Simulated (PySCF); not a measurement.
# C₄H₆Cl₄N₂Zr: geometry relaxation (part 1 of 3)

System: C₄H₆Cl₄N₂Zr (cis-Zr(NCMe)2Cl4), SMILES CC#[N]->[Zr]([Cl])([Cl])([Cl])([Cl])<-[N]#CC.
Method: PBE0-D3(BJ)/def2-SVP geometry optimisation, gas phase (PySCF 2.14.0).

The run did not end well. It belongs to a series of runs on one base structure; here: cis, NCMe.

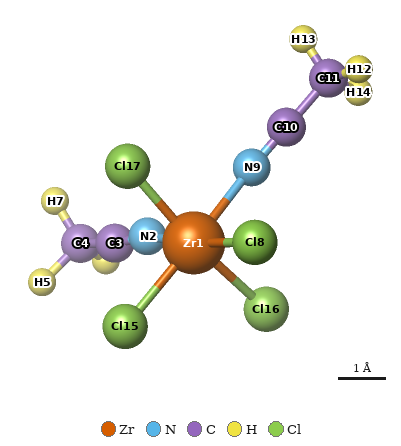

Fig. 1: The structure as given in the input (ball-and-stick view, seen at a tilt; atoms are numbered from 1 in the order of the input). Sticks mark near contacts. Bond lengths as drawn: Cl–Zr 2.24 to 2.46 Å, C–C 1.40 to 1.42 Å, C–H 1.01 to 1.19 Å, C–N 1.14 to 1.15 Å and N–Zr 2.23 to 2.27 Å.

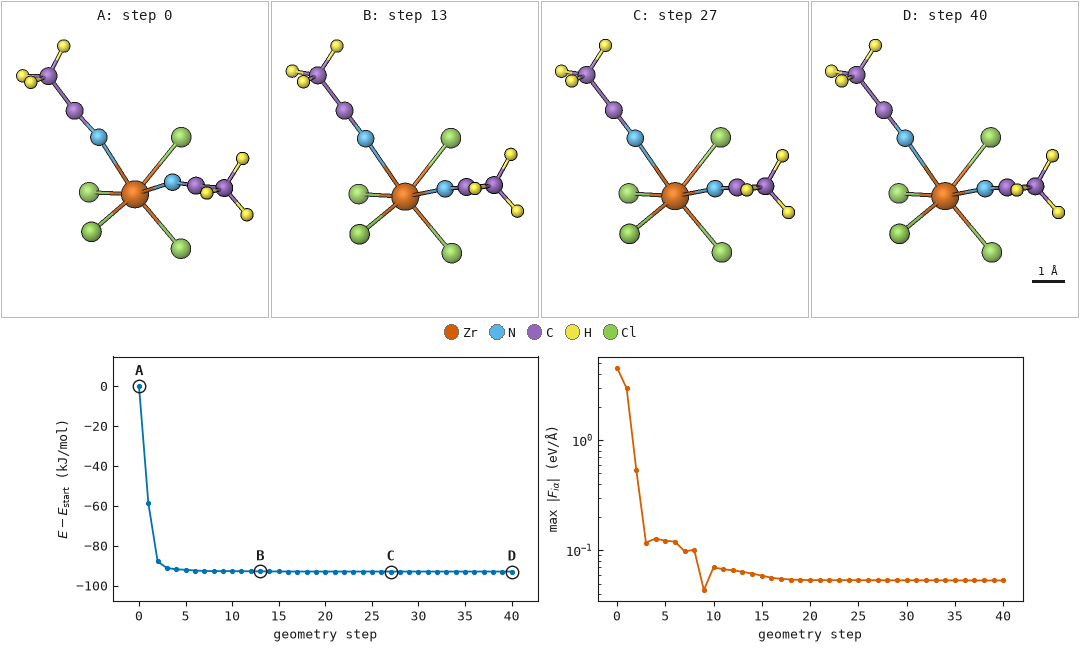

Fig. 2: Frames of the relaxation (ball-and-stick view, seen at a tilt) above the curves, on which the letters mark them (steps are counted from 0).

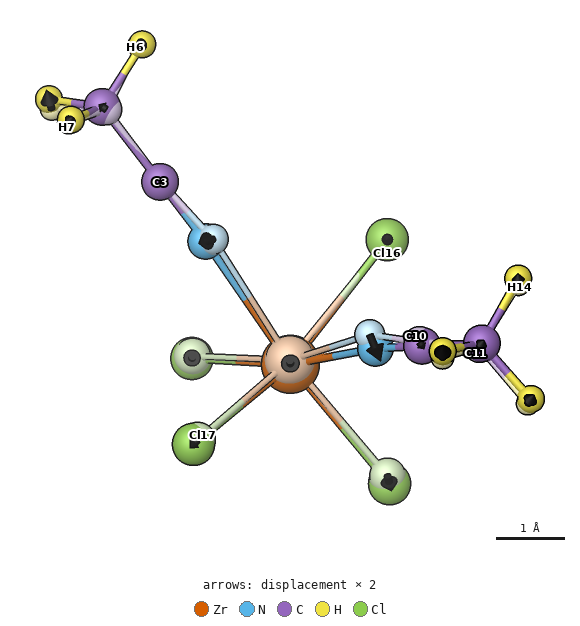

Fig. 3: Start (faint) and end (solid) with the displacements as black arrows, magnified 2 times (ball-and-stick view, seen at a tilt). The two geometries are laid on each other by the best rigid fit. The relaxation stopped without meeting its thresholds, so the last structure isn't shown to be converged. After 40 geometry steps the energy has fallen by 92.9 kJ/mol. Largest force component: 4.6 eV/Å at the start, 0.053 eV/Å at the end. The largest move after the best rigid fit is that of N9, 0.23 Å. Largest moves by element: N 0.23 Å, Zr 0.20 Å, H 0.18 Å, Cl 0.17 Å, C 0.08 Å. Distances before and after: Zr1–Cl17 2.236 → 2.408 Å, Zr1–N9 2.234 → 2.374 Å, Zr1–N2 2.271 → 2.376 Å, C4–H5 1.194 → 1.100 Å. Among the angles that change: Zr1–N9–C10 163.0° → 174.0°, Zr1–N2–C3 163.5° → 173.4°, Cl16–Zr1–Cl17 162.0° → 152.4°. (Atoms are counted from 1 in the order of the input.)

These pictures come from the run below.

**Input**
```
{"job": {"xc": "PBE0", "basis": "def2-SVP", "d3": "d3bj", "grid": 1, "maxiter": 40, "shake": 0.03, "kind": "geom"}, "charge": 0, "multiplicity": 1}
Zr    -1.330970     0.001910    -1.402500
N     -1.201090     0.002920     0.865100
C     -1.459530    -0.028290     1.971860
C     -1.536400    -0.061040     3.388820
H     -2.718250    -0.117840     3.551500
H     -1.223440     0.834300     3.861530
H     -1.142520    -0.967500     3.816710
Cl    -1.121100     0.146860    -3.711470
N      0.888140     0.041590    -1.149590
C      2.019180    -0.006650    -1.351480
C      3.410250    -0.044730    -1.541010
H      3.677390    -0.069290    -2.613350
H      3.758940    -0.892000    -1.109840
H      3.832660     0.867100    -1.111940
Cl    -3.686430     0.085430    -1.176650
Cl    -1.057310     2.421620    -1.043180
Cl    -1.138080    -2.214970    -1.184250
```

The first line tells a small driver script what to run in PySCF; the rest is the geometry in Å.

Launch command:
```bash
OMP_NUM_THREADS=1 python <driver script> task.json out
```

**What the program printed**
```
step   0  E = -2152.00737734  max force = 0.088764
step   1  E = -2152.02965714  max force = 0.057559
step   2  E = -2152.04084003  max force = 0.010517
step   3  E = -2152.04208787  max force = 0.002292
step   4  E = -2152.04232861  max force = 0.002486
step   5  E = -2152.04242407  max force = 0.002378
step   6  E = -2152.04256480  max force = 0.002340
step   7  E = -2152.04264489  max force = 0.001909
step   8  E = -2152.04267842  max force = 0.001966
step   9  E = -2152.04267493  max force = 0.000848
step  10  E = -2152.04267585  max force = 0.001365
step  11  E = -2152.04269724  max force = 0.001310
step  12  E = -2152.04271199  max force = 0.001281
step  13  E = -2152.04272486  max force = 0.001242
step  14  E = -2152.04273611  max force = 0.001197
step  15  E = -2152.04274592  max force = 0.001148
step  16  E = -2152.04275415  max force = 0.001097
step  17  E = -2152.04275773  max force = 0.001072
step  18  E = -2152.04275952  max force = 0.001057
step  19  E = -2152.04276035  max force = 0.001049
step  20  E = -2152.04276073  max force = 0.001045
step  21  E = -2152.04276093  max force = 0.001045
step  22  E = -2152.04276102  max force = 0.001043
step  23  E = -2152.04276107  max force = 0.001044
step  24  E = -2152.04276112  max force = 0.001043
step  25  E = -2152.04276117  max force = 0.001043
step  26  E = -2152.04276122  max force = 0.001042
step  27  E = -2152.04276127  max force = 0.001042
step  28  E = -2152.04276132  max force = 0.001041
step  29  E = -2152.04276137  max force = 0.001040
step  30  E = -2152.04276142  max force = 0.001041
step  31  E = -2152.04276147  max force = 0.001040
step  32  E = -2152.04276151  max force = 0.001040
step  33  E = -2152.04276156  max force = 0.001039
step  34  E = -2152.04276161  max force = 0.001039
step  35  E = -2152.04276166  max force = 0.001038
step  36  E = -2152.04276171  max force = 0.001038
step  37  E = -2152.04276176  max force = 0.001037
step  38  E = -2152.04276181  max force = 0.001037
step  39  E = -2152.04276186  max force = 0.001037
step  40  E = -2152.04276191  max force = 0.001036
optimisation not converged
```

**Trajectory as extended XYZ (Å, eV, eV/Å), 41 frames, from step=0 to step=40**
```
17
Properties=species:S:1:pos:R:3:forces:R:3 step=0 energy=-58559.10346
Zr   -1.3310    0.0019   -1.4025   -1.6889   3.2345  -0.6701
N    -1.2011    0.0029    0.8651   -0.0807  -0.0069  -1.4936
C    -1.4595   -0.0283    1.9719    1.1826   0.0624   1.4689
C    -1.5364   -0.0610    3.3888   -4.5644  -0.8087   0.0348
H    -2.7182   -0.1178    3.5515    2.2008   0.0979   0.1256
H    -1.2234    0.8343    3.8615    0.7116   1.1599   0.5214
H    -1.1425   -0.9675    3.8167    0.5372  -0.5287   0.2156
Cl   -1.1211    0.1469   -3.7115    0.2417  -0.0199  -0.8344
N     0.8881    0.0416   -1.1496    0.7454  -0.1070  -0.0578
C     2.0192   -0.0066   -1.3515   -1.3080   0.1846   0.1296
C     3.4103   -0.0447   -1.5410   -0.0453   2.8164  -2.1160
H     3.6774   -0.0693   -2.6134   -0.2150   0.0342   0.1206
H     3.7589   -0.8920   -1.1098    1.6420  -3.0179   1.7438
H     3.8327    0.8671   -1.1119    0.3174   0.0530   0.2013
Cl   -3.6864    0.0854   -1.1766   -0.2744  -0.0298   0.1306
Cl   -1.0573    2.4216   -1.0432    0.1644  -0.1842   0.1110
Cl   -1.1381   -2.2150   -1.1843    0.4336  -2.9397   0.3688
17
Properties=species:S:1:pos:R:3:forces:R:3 step=1 energy=-58559.70973
Zr   -1.3162    0.0086   -1.3805   -1.2916   1.9525  -0.5269
N    -1.2127    0.0037    0.9147   -0.2939  -0.0932   0.2006
C    -1.4904   -0.0271    2.0310    1.1203   0.0762   0.1037
C    -1.6678   -0.0602    3.4533   -2.9598  -0.3514  -0.0862
H    -2.8104   -0.1111    3.5832    1.3127   0.0627   0.0921
H    -1.3536    0.8523    3.9433    0.4617   0.3859   0.1727
H    -1.2807   -0.9742    3.9011    0.4028  -0.1482   0.0845
Cl   -1.0806    0.1573   -3.7087    0.1318  -0.0378  -0.4037
N     0.9419    0.0447   -1.1843    0.7064  -0.1450  -0.1025
C     2.0707    0.0013   -1.4116   -0.5646   0.0968   0.1687
C     3.4797   -0.0335   -1.6457   -0.0135   0.8737  -0.7952
H     3.6982   -0.0517   -2.7262   -0.1513   0.0077   0.0470
H     3.8811   -0.9210   -1.2091    0.6022  -0.8802   0.5848
H     3.9265    0.8759   -1.2257    0.1714  -0.0338   0.1312
Cl   -3.6744    0.0935   -1.1079   -0.0741  -0.0358   0.0314
Cl   -1.0255    2.4192   -1.0026    0.1270  -0.2921   0.0598
Cl   -1.1144   -2.2783   -1.1639    0.3125  -1.4379   0.2382
17
Properties=species:S:1:pos:R:3:forces:R:3 step=2 energy=-58560.01403
Zr   -1.3782    0.0495   -1.4240   -0.5041   0.5408  -0.2889
N    -1.2003    0.0166    0.9318   -0.2157  -0.0468   0.2454
C    -1.4457   -0.0230    2.0582    0.2656   0.0279  -0.1864
C    -1.7250   -0.0711    3.4737    0.0766  -0.0288  -0.0818
H    -2.8014   -0.1192    3.6195   -0.4841  -0.0124   0.0181
H    -1.3601    0.8408    3.9642    0.1541  -0.0540   0.0512
H    -1.2897   -0.9784    3.9143    0.1489   0.0800   0.0488
Cl   -1.1358    0.1638   -3.7768    0.0779  -0.0673   0.0676
N     0.9576    0.0508   -1.1945    0.1599  -0.1179  -0.1727
C     2.0910    0.0062   -1.3973   -0.0214   0.0678   0.1389
C     3.5150   -0.0334   -1.6369   -0.0603   0.0939  -0.1197
H     3.6995   -0.0615   -2.7208   -0.0075  -0.0020  -0.0008
H     3.9428   -0.9323   -1.1796    0.0775  -0.0837   0.0724
H     3.9874    0.8668   -1.2179    0.0117  -0.0354   0.0179
Cl   -3.7372    0.1122   -1.1630    0.1081  -0.0343   0.0432
Cl   -1.0396    2.4127   -1.0510    0.0731  -0.0803   0.0744
Cl   -1.1088   -2.3012   -1.1395    0.1398  -0.2476   0.0720
17
Properties=species:S:1:pos:R:3:forces:R:3 step=3 energy=-58560.04798
Zr   -1.3566    0.0680   -1.3941   -0.1179   0.1015  -0.0497
N    -1.2346    0.0253    0.9842   -0.0514  -0.0678  -0.0069
C    -1.4958   -0.0162    2.1056    0.0260   0.0022  -0.0018
C    -1.8347   -0.0683    3.5103   -0.0722  -0.0004   0.0032
H    -2.9301   -0.1212    3.6258    0.0980   0.0088  -0.0534
H    -1.4653    0.8371    4.0140    0.0053  -0.0501   0.0216
H    -1.3859   -0.9629    3.9663    0.0110   0.0375   0.0245
Cl   -1.0645    0.1640   -3.7382   -0.0143  -0.0156   0.0144
N     1.0119    0.0505   -1.2314    0.0015  -0.0538  -0.0809
C     2.1416    0.0053   -1.4523    0.0522   0.0404   0.1062
C     3.5602   -0.0402   -1.7314   -0.0299  -0.0469  -0.0021
H     3.7108   -0.0643   -2.8204    0.0145  -0.0038  -0.0010
H     4.0034   -0.9438   -1.2861   -0.0243   0.0353  -0.0182
H     4.0523    0.8520   -1.3189   -0.0035  -0.0050   0.0004
Cl   -3.7015    0.1037   -1.0980   -0.0248  -0.0364  -0.0331
Cl   -1.0120    2.4089   -0.9694    0.0877   0.0201   0.0209
Cl   -1.0278   -2.2984   -1.1057    0.0420   0.0340   0.0560
17
Properties=species:S:1:pos:R:3:forces:R:3 step=4 energy=-58560.05454
Zr   -1.4009    0.0890   -1.4338    0.0438  -0.0413   0.0390
N    -1.2404    0.0306    0.9477   -0.0821   0.0151  -0.0541
C    -1.4661   -0.0182    2.0762   -0.0058  -0.0010   0.0449
C    -1.7732   -0.0814    3.4885    0.0058   0.0128   0.0179
H    -2.8670   -0.1297    3.6240    0.1279   0.0033  -0.0199
H    -1.3813    0.8133    3.9953   -0.0442  -0.0221  -0.0125
H    -1.3107   -0.9759    3.9308   -0.0379  -0.0011  -0.0071
Cl   -1.1081    0.1531   -3.7769    0.0024  -0.0276   0.0113
N     0.9748    0.0568   -1.2317   -0.0325  -0.0621  -0.1038
C     2.1107    0.0107   -1.4176    0.0536   0.0178   0.0613
C     3.5354   -0.0413   -1.6639    0.0071  -0.0901   0.0560
H     3.7122   -0.0771   -2.7486    0.0093  -0.0024   0.0012
H     3.9678   -0.9419   -1.1975   -0.0549   0.0803  -0.0494
H     4.0212    0.8527   -1.2481   -0.0017   0.0048  -0.0044
Cl   -3.7477    0.1133   -1.1640    0.0026   0.0096   0.0048
Cl   -0.9885    2.4227   -1.0306   -0.0119   0.0077   0.0457
Cl   -1.0667   -2.2773   -1.0895    0.0186   0.0960  -0.0310
17
Properties=species:S:1:pos:R:3:forces:R:3 step=5 energy=-58560.05713
Zr   -1.4317    0.1031   -1.4637    0.0818  -0.0522   0.0858
N    -1.2527    0.0373    0.9147   -0.1085  -0.0168  -0.0242
C    -1.4479   -0.0139    2.0488    0.0408  -0.0005   0.0222
C    -1.7152   -0.0805    3.4685    0.1223   0.0143  -0.0030
H    -2.8002   -0.1363    3.6265   -0.0507  -0.0067   0.0306
H    -1.3191    0.8149    3.9693   -0.0327   0.0063  -0.0202
H    -1.2371   -0.9712    3.9007   -0.0294  -0.0200  -0.0192
Cl   -1.1414    0.1627   -3.8060    0.0152   0.0124   0.0055
N     0.9446    0.0565   -1.2432   -0.0229   0.0124  -0.1123
C     2.0850    0.0071   -1.3985    0.0141   0.0114   0.0430
C     3.5144   -0.0536   -1.6088    0.0197  -0.0547   0.0389
H     3.7203   -0.0852   -2.6884    0.0002  -0.0021  -0.0009
H     3.9270   -0.9591   -1.1374   -0.0296   0.0465  -0.0270
H     3.9960    0.8349   -1.1765   -0.0005   0.0000  -0.0006
Cl   -3.7794    0.1089   -1.2028    0.0111  -0.0056   0.0146
Cl   -1.0340    2.4316   -1.0094    0.0124   0.0013  -0.0220
Cl   -1.0573   -2.2578   -1.1334   -0.0432   0.0540  -0.0113
17
Properties=species:S:1:pos:R:3:forces:R:3 step=6 energy=-58560.06096
Zr   -1.4398    0.1100   -1.4708    0.0784  -0.0087   0.0734
N    -1.2808    0.0369    0.9051   -0.0897  -0.0084  -0.0001
C    -1.4591   -0.0165    2.0419    0.0850   0.0031  -0.0080
C    -1.6965   -0.0855    3.4660    0.0848  -0.0013  -0.0165
H    -2.7768   -0.1373    3.6438   -0.1203  -0.0111   0.0440
H    -1.2927    0.8080    3.9616    0.0062   0.0217  -0.0066
H    -1.2188   -0.9813    3.8867    0.0021  -0.0200  -0.0123
Cl   -1.1363    0.1661   -3.8110   -0.0046   0.0168  -0.0190
N     0.9356    0.0565   -1.2673   -0.0072  -0.0002  -0.0788
C     2.0781    0.0076   -1.4057   -0.0301   0.0071   0.0431
C     3.5097   -0.0556   -1.5930    0.0157   0.0228  -0.0205
H     3.7338   -0.0878   -2.6691   -0.0047  -0.0012  -0.0028
H     3.9105   -0.9607   -1.1174    0.0142  -0.0255   0.0207
H     3.9862    0.8326   -1.1543    0.0008  -0.0080   0.0055
Cl   -3.7866    0.1199   -1.2043   -0.0037   0.0124  -0.0030
Cl   -1.0150    2.4341   -1.0112   -0.0069   0.0032  -0.0128
Cl   -1.0801   -2.2476   -1.1407   -0.0198  -0.0027  -0.0062
17
Properties=species:S:1:pos:R:3:forces:R:3 step=7 energy=-58560.06314
Zr   -1.4694    0.1292   -1.4992    0.0552   0.0229   0.0253
N    -1.3212    0.0373    0.8729   -0.0556   0.0105   0.0172
C    -1.4547   -0.0218    2.0154    0.0698   0.0042  -0.0213
C    -1.6291   -0.0971    3.4479   -0.0981  -0.0186   0.0061
H    -2.7039   -0.1455    3.6782    0.0134  -0.0031  -0.0030
H    -1.2029    0.7942    3.9275    0.0332   0.0125   0.0112
H    -1.1411   -1.0000    3.8403    0.0262  -0.0056   0.0043
Cl   -1.1589    0.1871   -3.8398   -0.0184   0.0210  -0.0080
N     0.9034    0.0549   -1.3054    0.0010   0.0103  -0.0388
C     2.0501    0.0041   -1.4003   -0.0340  -0.0044   0.0349
C     3.4874   -0.0653   -1.5311    0.0024   0.0730  -0.0682
H     3.7539   -0.0974   -2.5976   -0.0062  -0.0016  -0.0019
H     3.8641   -0.9720   -1.0429    0.0357  -0.0715   0.0521
H     3.9508    0.8206   -1.0741   -0.0006  -0.0116   0.0103
Cl   -3.8164    0.1518   -1.2319   -0.0025   0.0255  -0.0125
Cl   -1.0149    2.4462   -1.0267   -0.0123  -0.0003  -0.0002
Cl   -1.1259   -2.2269   -1.1729   -0.0091  -0.0633  -0.0075
17
Properties=species:S:1:pos:R:3:forces:R:3 step=8 energy=-58560.06405
Zr   -1.4997    0.1474   -1.5282    0.0319  -0.0054  -0.0073
N    -1.3553    0.0359    0.8416   -0.0169  -0.0097   0.0065
C    -1.4419   -0.0281    1.9881    0.0291   0.0012  -0.0064
C    -1.5577   -0.1081    3.4266   -0.1011  -0.0138   0.0108
H    -2.6222   -0.1477    3.7048    0.0333  -0.0008  -0.0228
H    -1.1024    0.7783    3.8892    0.0281  -0.0059   0.0144
H    -1.0618   -1.0178    3.7928    0.0250   0.0056   0.0088
Cl   -1.1912    0.2215   -3.8689   -0.0205   0.0328  -0.0008
N     0.8702    0.0495   -1.3400   -0.0019  -0.0093  -0.0042
C     2.0195   -0.0031   -1.3904   -0.0088  -0.0153   0.0148
C     3.4612   -0.0753   -1.4661   -0.0089   0.0562  -0.0603
H     3.7687   -0.1011   -2.5217   -0.0047  -0.0026   0.0010
H     3.8169   -0.9865   -0.9688    0.0231  -0.0552   0.0382
H     3.9080    0.8062   -0.9849    0.0004  -0.0076   0.0072
Cl   -3.8459    0.1977   -1.2629   -0.0070   0.0396  -0.0121
Cl   -1.0044    2.4482   -1.0227   -0.0106   0.0305   0.0047
Cl   -1.1907   -2.2175   -1.2282    0.0095  -0.0403   0.0074
17
Properties=species:S:1:pos:R:3:forces:R:3 step=9 energy=-58560.06396
Zr   -1.5183    0.1774   -1.5451   -0.0088  -0.0051  -0.0339
N    -1.3854    0.0321    0.8231    0.0396   0.0122  -0.0058
C    -1.4328   -0.0406    1.9713   -0.0249   0.0050   0.0149
C    -1.5071   -0.1280    3.4126   -0.0187  -0.0085  -0.0018
H    -2.5616   -0.1594    3.7244    0.0091   0.0012  -0.0209
H    -1.0256    0.7512    3.8643    0.0023  -0.0244   0.0080
H    -1.0063   -1.0439    3.7575    0.0087   0.0112   0.0081
Cl   -1.2160    0.2819   -3.8853   -0.0239   0.0227   0.0076
N     0.8483    0.0398   -1.3742   -0.0070   0.0152   0.0436
C     1.9981   -0.0192   -1.3889    0.0271  -0.0128  -0.0132
C     3.4420   -0.0948   -1.4238   -0.0182  -0.0120  -0.0101
H     3.7796   -0.1147   -2.4702   -0.0003  -0.0024   0.0027
H     3.7819   -1.0108   -0.9197   -0.0038   0.0016  -0.0049
H     3.8755    0.7820   -0.9224    0.0013  -0.0015  -0.0024
Cl   -3.8624    0.2726   -1.2766   -0.0023   0.0287  -0.0169
Cl   -0.9992    2.4707   -1.0213    0.0166  -0.0172   0.0275
Cl   -1.2392   -2.1968   -1.2654    0.0032  -0.0141  -0.0026
```

Time and hardware: the PBE0-D3(BJ)/def2-SVP geometry optimisation behind this (17 atoms in its input) lasted 63 min of wall time on one thread of Intel Xeon at 2.5 GHz, with a peak memory of 1.3 GiB. The host was shared with other jobs.
